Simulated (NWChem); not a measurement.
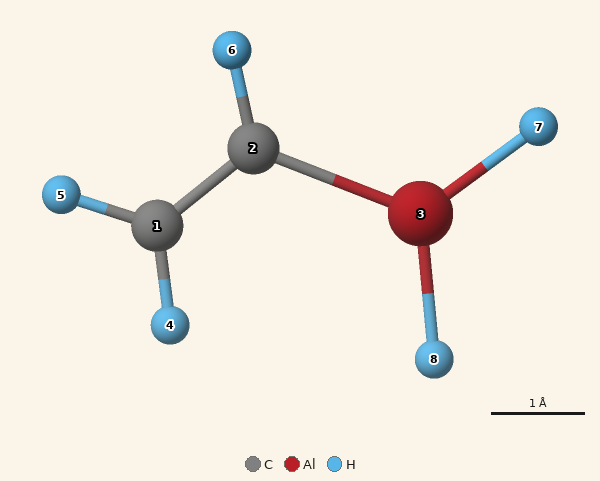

**Figure 1.** The structure as given in the input (ball-and-stick view, seen on its broad side; atoms are numbered from 1 in the order of the input). Sticks mark near contacts. Bond lengths as drawn: Al–C 1.94 Å, Al–H 1.59 Å, C–C 1.34 Å and C–H 1.09 Å.

**Single-point calculation, with input and output: C2H5Al**

- system: C2H5Al, SMILES C=[CH][AlH2]
- method: B3LYP/pcseg-1, RKS, dispersion D3(BJ) (NWChem 7.3.0)

## The input
```
echo
start struct
memory stack 880 mb heap 220 mb global 1100 mb
geometry units au noautosym nocenter noautoz
  C   -1.96796079   1.58047244  -0.66144194
  C    0.35432365   1.24372325   0.27416147
  Al   1.73722523  -2.13945343   0.50829853
  H   -3.11502454  -0.00274010  -1.30111423
  H   -2.84687241   3.43259302  -0.84077695
  H    1.36835069   2.93521710   0.86866930
  H    4.48337523  -2.66593113   1.59621386
  H   -0.01341706  -4.38388115  -0.44393446
end
basis spherical bse
  * library pcseg-1
end
dft
  xc b3lyp
  disp vdw 4
  grid fine
  convergence energy 1e-08
  iterations 100
  mulliken
  noprint "final vectors analysis"
end
task dft energy
```

Command:
```bash
nwchem struct.nw > struct.out
```

## The program's output
```
============================== echo of input deck ==============================
echo
start struct
memory stack 880 mb heap 220 mb global 1100 mb
geometry units au noautosym nocenter noautoz
  C   -1.96796079   1.58047244  -0.66144194
  C    0.35432365   1.24372325   0.27416147
  Al   1.73722523  -2.13945343   0.50829853
  H   -3.11502454  -0.00274010  -1.30111423
  H   -2.84687241   3.43259302  -0.84077695
  H    1.36835069   2.93521710   0.86866930
  H    4.48337523  -2.66593113   1.59621386
  H   -0.01341706  -4.38388115  -0.44393446
end
basis spherical bse
  * library pcseg-1
end
dft
  xc b3lyp
  disp vdw 4
  grid fine
  convergence energy 1e-08
  iterations 100
  mulliken
  noprint "final vectors analysis"
end
task dft energy
================================================================================

             Northwest Computational Chemistry Package (NWChem) 7.3.0
             --------------------------------------------------------

           Job information
           ---------------

    nwchem branch   = 7.3.0
    use scalapack   = T
    input           = struct.nw
    prefix          = struct.
    data base       = ./struct.db
    status          = startup
    nproc           =        1

           Memory information
           ------------------

    heap     =     28835838 doubles =      220.0 Mbytes
    stack    =    115343355 doubles =      880.0 Mbytes
    global   =    144179200 doubles =     1100.0 Mbytes (distinct from heap & stack)
    total    =    288358393 doubles =     2200.0 Mbytes
    verify   = yes
    hardfail = no

           Directory information
           ---------------------

  0 permanent = .
  0 scratch   = .

                                NWChem Input Module
                                -------------------

                             Geometry "geometry" -> ""
                             -------------------------

 Output coordinates in a.u. (scale by  1.000000000 to convert to a.u.)

  No.       Tag          Charge          X              Y              Z
 ---- ---------------- ---------- -------------- -------------- --------------
    1 C                    6.0000    -1.96796079     1.58047244    -0.66144194
    2 C                    6.0000     0.35432365     1.24372325     0.27416147
    3 Al                  13.0000     1.73722523    -2.13945343     0.50829853
    4 H                    1.0000    -3.11502454    -0.00274010    -1.30111423
    5 H                    1.0000    -2.84687241     3.43259302    -0.84077695
    6 H                    1.0000     1.36835069     2.93521710     0.86866930
    7 H                    1.0000     4.48337523    -2.66593113     1.59621386
    8 H                    1.0000    -0.01341706    -4.38388115    -0.44393446

      Atomic Mass
      -----------

      C                 12.000000
      Al                26.981540
      H                  1.007825

 Effective nuclear repulsion energy (a.u.)      84.0797195671

            Nuclear Dipole moment (a.u.)
            ----------------------------
        X                 Y               Z
 ---------------- ---------------- ----------------
    12.7785170600   -11.5524627100     4.1632555900

            XYZ format geometry
            -------------------
     8
 geometry
 C                    -1.04140008     0.83635006    -0.35002003
 C                     0.18750001     0.65815005     0.14508001
 Al                    0.91930007    -1.13215008     0.26898002
 H                    -1.64840012    -0.00145000    -0.68852005
 H                    -1.50650011     1.81645013    -0.44492003
 H                     0.72410005     1.55325011     0.45968003
 H                     2.37250017    -1.41075010     0.84468006
 H                    -0.00710000    -2.31985017    -0.23492002

 ==============================================================================
                                internuclear distances
 ------------------------------------------------------------------------------
       center one      |      center two      | atomic units |       a.u.
 ------------------------------------------------------------------------------
    2 C                |   1 C                |     2.52621  |     2.52621
    3 Al               |   2 C                |     3.66239  |     3.66239
    4 H                |   1 C                |     2.05706  |     2.05706
    5 H                |   1 C                |     2.05791  |     2.05791
    6 H                |   2 C                |     2.05982  |     2.05982
    7 H                |   3 Al               |     3.00035  |     3.00035
    8 H                |   3 Al               |     3.00149  |     3.00149
 ------------------------------------------------------------------------------
                         number of included internuclear distances:          7
 ==============================================================================

 ==============================================================================
                                 internuclear angles
 ------------------------------------------------------------------------------
        center 1       |       center 2       |       center 3       |  degrees
 ------------------------------------------------------------------------------
    2 C                |   1 C                |   4 H                |   121.68
    2 C                |   1 C                |   5 H                |   123.01
    4 H                |   1 C                |   5 H                |   115.30
    1 C                |   2 C                |   3 Al               |   119.60
    1 C                |   2 C                |   6 H                |   116.74
    3 Al               |   2 C                |   6 H                |   123.66
    2 C                |   3 Al               |   7 H                |   122.06
    2 C                |   3 Al               |   8 H                |   116.76
    7 H                |   3 Al               |   8 H                |   121.18
 ------------------------------------------------------------------------------
                            number of included internuclear angles:          9
 ==============================================================================

 Summary of "ao basis" -> "" (spherical)
 ------------------------------------------------------------------------------
       Tag                 Description            Shells   Functions and Types
 ---------------- ------------------------------  ------  ---------------------
 *                          pcseg-1                   on all atoms

                                 NWChem DFT Module
                                 -----------------

                      Basis "ao basis" -> "ao basis" (spherical)
                      -----
  [basis functions not shown]

 Summary of "ao basis" -> "ao basis" (spherical)
 ------------------------------------------------------------------------------
       Tag                 Description            Shells   Functions and Types
 ---------------- ------------------------------  ------  ---------------------
 C                          pcseg-1                  6       14   3s2p1d
 Al                         pcseg-1                  8       18   4s3p1d
 H                          pcseg-1                  3        5   2s1p

 Summary of "ao basis" -> "ao basis" (spherical)
 ------------------------------------------------------------------------------
       Tag                 Description            Shells   Functions and Types
 ---------------- ------------------------------  ------  ---------------------
 C                          pcseg-1                  6       14   3s2p1d
 Al                         pcseg-1                  8       18   4s3p1d
 H                          pcseg-1                  3        5   2s1p

  Caching 1-el integrals
  itol2e modified to match energy
  convergence criterion.
  tol_rho modified to match energy
  convergence criterion.

            General Information
            -------------------
          SCF calculation type: DFT
          Wavefunction type:  closed shell.
          No. of atoms     :     8
          No. of electrons :    30
           Alpha electrons :    15
            Beta electrons :    15
          Charge           :     0
          Spin multiplicity:     1
          Use of symmetry is: off; symmetry adaption is: off
          Maximum number of iterations: 100
          AO basis - number of functions:    71
                     number of shells:    35
          Convergence on energy requested:  1.00D-08
          Convergence on density requested:  1.00D-05
          Convergence on gradient requested:  5.00D-04

              XC Information
              --------------
                         B3LYP Method XC Potential
                     Hartree-Fock (Exact) Exchange  0.200
                        Slater Exchange Functional  0.800 local
                    Becke 1988 Exchange Functional  0.720 non-local
              Lee-Yang-Parr Correlation Functional  0.810
                  VWN I RPA Correlation Functional  0.190 local

             Grid Information
             ----------------
          Grid used for XC integration:  fine
          Radial quadrature: Mura-Knowles
          Angular quadrature: Lebedev.
          Tag              B.-S. Rad. Rad. Pts. Rad. Cut. Ang. Pts.
          ---              ---------- --------- --------- ---------
          C                   0.70       70          12.0       590
          Al                  1.25      123          11.0       770
          H                   0.35       60          13.0       590
          Grid pruning is: on
          Number of quadrature shells:   563
          Spatial weights used:  Erf1

          Convergence Information
          -----------------------
          Convergence aids based upon iterative change in
          total energy or number of iterations.
          Levelshifting, if invoked, occurs when the
          HOMO/LUMO gap drops below (HL_TOL):  1.00D-02
          DIIS, if invoked, will attempt to extrapolate
          using up to (NFOCK): 10 stored Fock matrices.

                    Damping( 0%)  Levelshifting(0.5)       DIIS
                  --------------- ------------------- ---------------
          dE  on:    start            ASAP                start
          dE off:    2 iters        100 iters           100 iters

      Screening Tolerance Information
      -------------------------------
          Density screening/tol_rho:  1.00D-11
          AO Gaussian exp screening on grid/accAOfunc:  18
          CD Gaussian exp screening on grid/accCDfunc:  20
          XC Gaussian exp screening on grid/accXCfunc:  20
          Schwarz screening/accCoul:  1.00D-09

      Dispersion Parameters
      ---------------------

           DFT-D3BJ Model
          s6 scale factor  :        1.000000000000
          s8 scale factor  :        1.988900000000
          a1 parameter     :        0.398100000000
          a2 parameter     :        4.421100000000
              vdW contrib  :       -0.008360491933

      Superposition of Atomic Density Guess
      -------------------------------------

 Sum of atomic energies:        -319.64385085

      Non-variational initial energy
      ------------------------------

 Total energy =    -320.929817
 1-e energy   =    -606.147805
 2-e energy   =     201.138269
 HOMO         =      -0.331849
 LUMO         =      -0.055660

   Time after variat. SCF:      0.2

     ---------------------------------------------
      Total Density - Mulliken Population Analysis
     ---------------------------------------------

    Atom       Charge   Shell Charges
 -----------   ------   -------------------------------------------------------
    1 C    6     6.19   2.00  0.81  0.47  1.95  0.93  0.03
    2 C    6     6.67   2.00  0.83  0.58  2.09  1.14  0.02
    3 Al  13    12.16   2.00  2.00  0.85  0.22  5.99  0.94  0.08  0.08
    4 H    1     0.84   0.70  0.13  0.02
    5 H    1     0.84   0.70  0.13  0.02
    6 H    1     0.84   0.69  0.12  0.02
    7 H    1     1.22   0.74  0.48  0.00
    8 H    1     1.23   0.74  0.48  0.00
   Time prior to 1st pass:      0.2

 Grid_pts file          = ./struct.gridpts.0
 Record size in doubles =  12289        No. of grid_pts per rec  =   3070
 Max. records in memory =    157        Max. recs in file   = *********

 Grid integrated density:      29.999996745436
 Requested integration accuracy:   0.10E-06

           Memory utilization after 1st SCF pass:
           Heap Space remaining (MW):        0.00                 335
          Stack Space remaining (MW):      115.34           115342756

   convergence    iter        energy       DeltaE   RMS-Dens  Diis-err    time
 ---------------- ----- ----------------- --------- --------- ---------  ------
 d= 0,ls=0.0,diis     1   -321.5887812290 -4.06D+02  8.74D-03  2.07D-01     1.2
 Grid integrated density:      29.999996822983
 Requested integration accuracy:   0.10E-06
 d= 0,ls=0.0,diis     2   -321.6063218712 -1.75D-02  4.34D-03  7.06D-02     2.1
 d= 0,ls=0.0,diis     3   -321.6093709453 -3.05D-03  2.12D-03  5.03D-02     3.0
 d= 0,ls=0.0,diis     4   -321.6159153426 -6.54D-03  5.10D-04  1.71D-03     3.9
 d= 0,ls=0.0,diis     5   -321.6161564025 -2.41D-04  1.06D-04  1.01D-04     4.8
  Resetting Diis
 d= 0,ls=0.0,diis     6   -321.6161713498 -1.49D-05  2.05D-05  1.02D-06     5.8
 d= 0,ls=0.0,diis     7   -321.6161715177 -1.68D-07  5.87D-06  3.86D-08     6.7
 d= 0,ls=0.0,diis     8   -321.6161715185 -7.92D-10  2.87D-06  3.77D-08     7.6

         Total DFT energy =     -321.616171518488
      One electron energy =     -609.189580695608
           Coulomb energy =      234.851907594493
    Exchange-Corr. energy =      -31.349857492533
 Nuclear repulsion energy =       84.079719567093

    Dispersion correction =       -0.008360491933

 Numeric. integr. density =       29.999997123654

     Total iterative time =      7.4s

     ---------------------------------------------
      Total Density - Mulliken Population Analysis
     ---------------------------------------------

    Atom       Charge   Shell Charges
 -----------   ------   -------------------------------------------------------
    1 C    6     6.10   1.99  0.76  0.41  2.07  0.83  0.03
    2 C    6     6.42   1.99  0.75  0.58  2.09  0.98  0.02
    3 Al  13    12.39   2.00  1.99  0.88  0.13  5.98  1.24  0.07  0.10
    4 H    1     0.90   0.77  0.11  0.02
    5 H    1     0.91   0.77  0.12  0.02
    6 H    1     0.92   0.77  0.13  0.02
    7 H    1     1.18   0.76  0.42  0.00
    8 H    1     1.19   0.76  0.43  0.00

     -------------------------------------------
      Total Density - Lowdin Population Analysis
     -------------------------------------------

    Atom       Charge   Shell Charges
 -----------   ------   -------------------------------------------------------
    1 C    6     6.07   1.99  0.57  0.37  1.89  1.18  0.08
    2 C    6     6.33   1.99  0.59  0.42  1.94  1.33  0.06
    3 Al  13    12.45   2.00  1.94  0.61  0.31  5.90  1.20  0.36  0.14
    4 H    1     0.94   0.66  0.23  0.05
    5 H    1     0.94   0.67  0.23  0.05
    6 H    1     0.94   0.66  0.23  0.05
    7 H    1     1.17   0.69  0.47  0.01
    8 H    1     1.17   0.69  0.47  0.01

 center of mass
 --------------
 x =   0.48883410 y =  -0.43779381 z =   0.15968076

 moments of inertia (a.u.)
 ------------------
         226.031051302568         138.108054603826         -51.152064866344
         138.108054603826         173.756201906801          36.541240278011
         -51.152064866344          36.541240278011         364.506638761927

     Multipole analysis of the density
     ---------------------------------

     L   x y z        total         alpha         beta         nuclear
     -   - - -        -----         -----         ----         -------
     0   0 0 0     -0.000000    -15.000000    -15.000000     30.000000

     1   1 0 0     -0.165175     -6.471846     -6.471846     12.778517
     1   0 1 0      0.277756      5.915109      5.915109    -11.552463
     1   0 0 1     -0.041214     -2.102235     -2.102235      4.163256

     2   2 0 0    -21.275564    -62.140350    -62.140350    103.005137
     2   1 1 0      0.169517     41.072653     41.072653    -81.975789
     2   1 0 1     -0.892297    -17.781145    -17.781145     34.669993
     2   0 2 0    -21.552436    -76.024539    -76.024539    130.496641
     2   0 1 1     -0.175896     10.414901     10.414901    -21.005699
     2   0 0 2    -19.464176    -15.899169    -15.899169     12.334163

 Task  times  cpu:        7.6s     wall:        7.6s
 Total times  cpu:        7.6s     wall:        7.6s
```

## Results in brief

- outcome: converged
- total energy: −321.616172 hartree
- dispersion energy: −0.008360 hartree
- basis functions: 71
- dipole moment: 0.83 D
- hardware: 1 thread of Intel Xeon (Emerald Rapids), 16 GiB of memory available, shared host
- wall time: 8.4 s
- peak memory: 0.12 GiB
